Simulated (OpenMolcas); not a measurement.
**One shape, several levels: SiO2 (silicon dioxide molecule)**

Aim: a comparison of 6 runs (B2PLYP/STO-3G, PBE0/STO-3G, UB3LYP/STO-3G, UPBE/STO-3G, MP2/STO-3G, ACPF/STO-3G) of SiO2 (silicon dioxide molecule). 

The results are computed with OpenMolcas 26.06.

1 further run of the same task is left out (for a known fault of the program).

### 1 The molecule

The species is SiO2 (3 atoms), meant as a singlet with charge 0. SMILES: `O=[Si]=O`. One bond was lengthened or shortened from a relaxed shape.

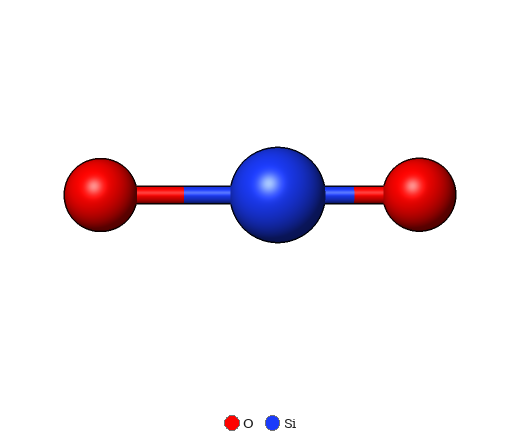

The structure, seen from a chosen angle (oxygen red, silicon blue).

### 2 The energy at B2PLYP/STO-3G (run 1)

File run.inp:

```
&GATEWAY
 BasLib = $CurrDir
 Coord
 3
 bohr
 O      1.63315801     2.87525609     1.21362369
 Si    -0.00137950     0.00083148    -0.00030236
 O     -1.30487479    -2.30119509    -0.97052554
 Basis = STO-3G
 Group = NoSym

&SEWARD
 GridInput
 Grid=UltraFine
 End of Grid

&SCF
 KSDFT = B2PLYP_SCF
 Thresholds = 1e-10 1e-07 1e-07 1e-05
 PrOrbitals = 1 1

&MBPT2
 Frozen = 7
```

The basis set STO-3G is read from a file made from the Basis Set Exchange's data (not shown).

Started as:

```
$ export MOLCAS_MEM=1860
$ pymolcas run.inp > run.log
```

Output:

```text
--- Start Module: gateway ---
[...]
--- Stop Module: gateway /rc=_RC_ALL_IS_WELL_ ---
[...]
      Basis functions           19
[...]
--- Start Module: scf ---
[...]
       Convergence after  17 Iterations
[...]
::    Total KS-DFT energy                            -433.9533420303
[...]
      Total spin, S                                     0.0000000000
[...]
      Total electronic charge=   30.000000
      Total            charge=   -0.000000
[...]
      Dipole Moment (debye):
      Origin of the operator (angstrom)=    0.0460    0.0812    0.0342
                   X= -2.6558E-01               Y= -4.6109E-01               Z= -1.9593E-01           Total=  5.6704E-01
      Quadrupole Moment (debye*angstrom):
[...]
--- Stop Module: scf /rc=_RC_ALL_IS_WELL_ ---
[...]
--- Start Module: mbpt2 ---
[...]
 ###    WARNING: MP2 implementation intended for RHF references only         ###
 ###############################################################################
MBPT2 WARNING: Reference function according to RunFile:KS-DFT
I'll assume you know what you're doing and continue
WARNING!
Default frozen orbitals as non valence orbitals is overwritten by user input.
Default values:   4
[...]
       Reference weight ( Cref**2 )         =        0.74125
::    Total MBPT2 energy                             -434.2701074988
[...]
      Total MBPT2 calculations                           0.04      0.04
--- Stop Module: mbpt2 /rc=_RC_ALL_IS_WELL_ ---
[...]
```

Run time: 3.9 s. Hardware: 1 thread of Intel Xeon Platinum 8488C (Sapphire Rapids), shared host; peak memory 0.37 GiB.

### 3 A single-point energy at PBE0/STO-3G (run 2)

File run.inp:

```
&GATEWAY
BasLib=$CurrDir
Coord
3
bohr
O      1.63315801     2.87525609     1.21362369
Si    -0.00137950     0.00083148    -0.00030236
O     -1.30487479    -2.30119509    -0.97052554
Basis=STO-3G
Group=NoSym
&SEWARD
GridInput
Grid=UltraFine
End of Grid
&SCF
KSDFT=PBE0
Thresholds=1e-10 1e-07 1e-07 1e-05
PrOrbitals=1 1
```

The basis set STO-3G is read from a file made from the Basis Set Exchange's data (not shown).

Started as:

```
$ export MOLCAS_MEM=1860
$ pymolcas run.inp > run.log
```

Output:

```text
--- Start Module: gateway ---
[...]
--- Stop Module: gateway /rc=_RC_ALL_IS_WELL_ ---
--- Start Module: seward ---
[...]
      Basis functions           19
--- Stop Module: seward /rc=_RC_ALL_IS_WELL_ ---
--- Start Module: scf ---
[...]
       Convergence after  19 Iterations
[...]
::    Total KS-DFT energy                            -434.0899520108
[...]
      Total spin, S                                     0.0000000000
[...]
      Total electronic charge=   30.000000
      Total            charge=   -0.000000
[...]
      Dipole Moment (debye):
      Origin of the operator (angstrom)=    0.0460    0.0812    0.0342
                   X= -2.5546E-01               Y= -4.4420E-01               Z= -1.8861E-01           Total=  5.4602E-01
      Quadrupole Moment (debye*angstrom):
[...]
--- Stop Module: scf /rc=_RC_ALL_IS_WELL_ ---
[...]
```

Run time: 4.2 s. Hardware: 1 thread of Intel Xeon Platinum 8488C (Sapphire Rapids), shared host; peak memory 0.37 GiB.

Runs 3 to 5 aren't shown in full; the table further down has their settings and results.

### 4 A single-point energy at ACPF/STO-3G (run 6)

File run.input:

```
* O2Si ACPF
>>> EXPORT MOLCAS_PRINT=2

&GATEWAY
 BasLib=$CurrDir
 Coord
 3
 bohr
 O      1.63315801     2.87525609     1.21362369
 Si    -0.00137950     0.00083148    -0.00030236
 O     -1.30487479    -2.30119509    -0.97052554
 Basis=STO-3G
 Group=NoSym

&SEWARD

&SCF
 Thresholds=1e-10 1e-07 1e-07 1e-05
 PrOrbitals=1 1

&MOTRA
 Frozen=7

&GUGA
 Electrons=16
 Spin=1
 Inactive=8
 Active=0
 CIAll=1

&CPF
 ACPF
```

The basis set STO-3G is read from a file made from the Basis Set Exchange's data (not shown).

Started as:

```
$ export MOLCAS_MEM=1860
$ pymolcas run.input > run.log
```

Output:

```text
--- Start Module: gateway ---
[...]
--- Stop Module: gateway /rc=_RC_ALL_IS_WELL_ ---
[...]
      Basis functions           19
[...]
       Convergence after  19 Iterations
[...]
::    Total SCF energy                               -433.1091137259
[...]
      Total spin, S                                     0.0000000000
[...]
      *** WARNING: Default frozen orbitals is overwritten by user input.
      *** Default values:   4
[...]
--- Start Module: guga ---
[...]
--- Stop Module: guga /rc=_RC_ALL_IS_WELL_ ---
--- Start Module: cpf ---
[...]
      Active orbitals                            0       0
[...]
      Spin quantum number                      0.0
[...]
     FINAL ACPF ENERGY        -433.34340855
     FINAL CORRELATION ENERGY   -0.23429482  REFERENCE ENERGY    -433.10911373
[...]
      Title:  ACPF natural orbitals
[...]
      Total electronic charge=   30.000000
      Total            charge=    0.000000
[...]
      Dipole Moment (debye):
      Origin of the operator (angstrom)=    0.0460    0.0812    0.0342
                   X=  2.7414E-01               Y=  4.7868E-01               Z=  2.0284E-01           Total=  5.8773E-01
      Quadrupole Moment (debye*angstrom):
[...]
--- Stop Module: cpf /rc=_RC_ALL_IS_WELL_ ---
[...]
```

Wall time 2.2 s (1 thread of Intel Xeon Platinum 8488C (Sapphire Rapids), shared host); peak memory 0.37 GiB.

### 5 The series

```
run          level  frozen core orbitals  scramble  energy (Eh)  dipole moment (D) of the reference  HOMO energy (eV)  LUMO energy (eV)  wall time
  1  B2PLYP/STO-3G                     7         –  -434.038869                                0.57             -4.67              4.14      3.9 s
  2    PBE0/STO-3G                     –         –  -434.089952                                0.55             -3.11              1.86      4.2 s
  3  UB3LYP/STO-3G                     –      0.25  -434.343928                                0.52             -2.84              1.58      7.8 s
  4    UPBE/STO-3G                     –      0.25  -434.070006                                0.46             -1.64              0.48      6.3 s
  5     MP2/STO-3G                     7         –  -433.283604                                0.38             -7.92              7.04      1.9 s
  6    ACPF/STO-3G                     7         –  -433.343409                                0.38             -7.92              7.04      2.2 s
```

### 6 Results

| quantity | value |
| --- | --- |
| run 6: total energy | -433.34341 Eh |
| run 6: dipole moment (mean-field density) | 0.38 D |
| run 6: HOMO energy (Hartree–Fock orbitals) | -7.92 eV |
| run 6: LUMO energy (Hartree–Fock orbitals) | 7.04 eV |
| run 6: HOMO–LUMO gap (Hartree–Fock orbitals) | 14.96 eV |
| run 6: correlation energy (7 core orbitals frozen) | -234.3 mEh |

Over runs 1, 2, 3, 4 the dipole moment (its size) runs from 0.46 D (UPBE/STO-3G) to 0.57 D (B2PLYP/STO-3G). A double hybrid's value is that of its SCF part. Over runs 1, 2, 3, 4 the HOMO–LUMO gap runs from 2.11 eV (UPBE/STO-3G) to 8.80 eV (B2PLYP/STO-3G). For B2PLYP the log adds the whole second-order term; the table takes 0.27 of it, as the functional is defined. Totals of different functionals can't be ranked against each other. In runs 1, 2, 3, 4, 5, 6 the basis is minimal, so the values are rough. All runs together took 26 s, the longest 7.8 s.
